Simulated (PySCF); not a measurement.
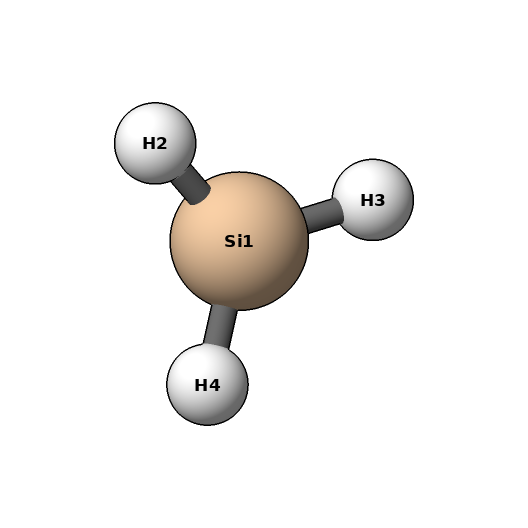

The questions are on isotropic NMR shieldings of the H atoms. State: charge −1, singlet. Geometry: a frame of a GFN2-xTB molecular-dynamics simulation, not a minimum. Properties computed with GIAO PBE0/pcSseg-1 NMR shielding, non-relativistic, gas phase (PySCF 2.14.0).

Give the isotropic NMR shieldings of the H atoms atom by atom.

```csv
atom,σ (ppm)
H2,39.04
H3,38.16
H4,38.46
```

Cost: the PBE0/pcSseg-1 NMR shielding run behind this (4 atoms in its input) took 0.42 s of wall time on one thread of Arm Neoverse V2, with a peak memory of 0.26 GiB. The host was shared with other jobs.
